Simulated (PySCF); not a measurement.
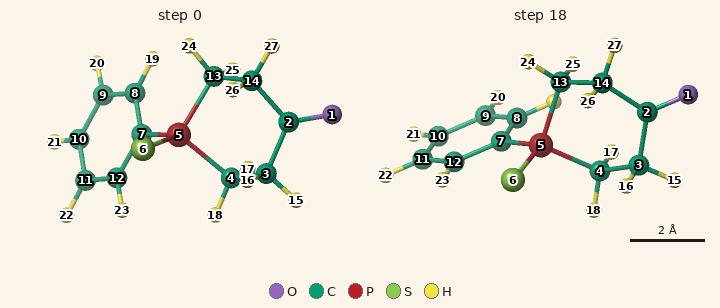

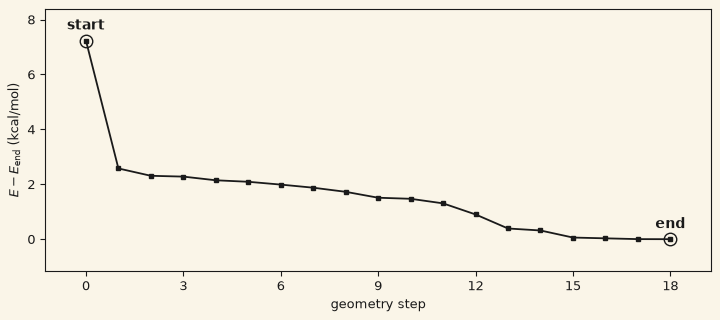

First and last geometry of a relaxation of C₁₁H₁₃OPS, with the history of the run. Style: ball-and-stick. Shown from a free direction.

The start comes from GFN2-xTB. Its atoms were then displaced at random by about 0.01 Å.

The calculation used PySCF, PBE0-D3(BJ)/def2-SVP geometry optimisation, gas phase. 

### Read the history and describe the run.

It converged. H19 moves most after the best rigid fit: 1.74 Å. By element the largest moves are H 1.74 Å, C 0.97 Å, S 0.89 Å, O 0.59 Å, P 0.29 Å. Some distances before and after: C3–C4 1.476 → 1.530 Å, C13–H25 1.057 → 1.103 Å, C4–P5 1.865 → 1.833 Å, P5–S6 1.929 → 1.955 Å. Bond angles that change, for instance: P5–C13–H25 112.5° → 108.7°, P5–C13–C14 106.3° → 109.7°, C14–C13–H24 107.9° → 111.2°. Among other motions, torsion angles change about P5–C7 by about 65°. The energy falls by 7.24 kcal/mol in 18 geometry steps. The run took 19 min on 1 thread of Arm Neoverse V1, with other jobs on the host.

| step | E − E(0), kcal/mol |
| --- | --- |
| 0 | 0.00 |
| 1 | -4.66 |
| 2 | -4.93 |
| 3 | -4.96 |
| 4 | -5.09 |
| 5 | -5.15 |
| 6 | -5.25 |
| 7 | -5.36 |
| 8 | -5.51 |
| 9 | -5.73 |
| 10 | -5.77 |
| 11 | -5.93 |
| 12 | -6.34 |
| 13 | -6.85 |
| 14 | -6.92 |
| 15 | -7.18 |
| 16 | -7.21 |
| 17 | -7.23 |
| 18 | -7.24 |
